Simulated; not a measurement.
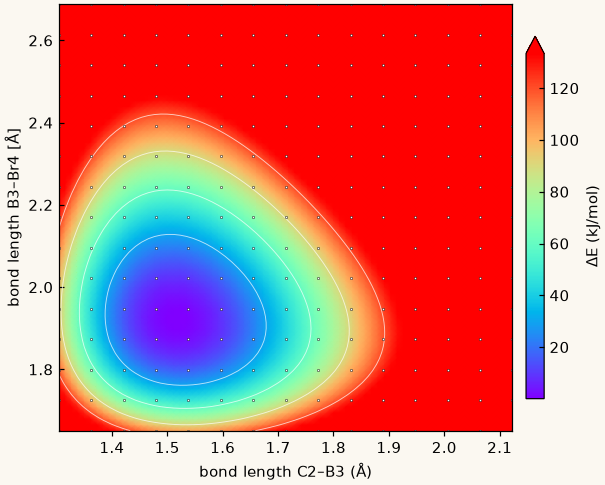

C2H2BBr, SMILES C#CBBr. The first coordinate is: bond length C2–B3; the second: bond length B3–Br4. Nothing is relaxed (all other coordinates rigid). The scan uses a 15 × 15 grid. Points are written as (first, second). All energies are given in kJ/mol relative to the relaxed molecule at the same level. All numbers below come from RHF/def2-TZVP.

Drawn: a smooth colour map with a few white contour lines, dots at the grid points, one colour for all values above the top of the scale. Between grid points the surface is interpolated.

Q: Where is the minimum, and how stiff is the well along each coordinate?

A: The interpolated minimum is at bond length C2–B3 ≈ 1.516 Å, bond length B3–Br4 ≈ 1.920 Å. The curvatures there are about 30 eV/Å² and 19 eV/Å², with a cross term of about 2 eV/Å². Round the minimum the two coordinates are weakly coupled (coupling 0.08 in units of the two stiffnesses). (1 eV is 96.5 kJ/mol.)

Cost: the run behind this (6 atoms in its input) took 27 min on one thread of Arm Neoverse N1. The command was `dft run input.yaml --threads 1 --pin off --max-ram 2560MiB --backend cpu --events-out ev --progress --plain --runs-dir out`. The host was shared with other jobs. The program was a development build.
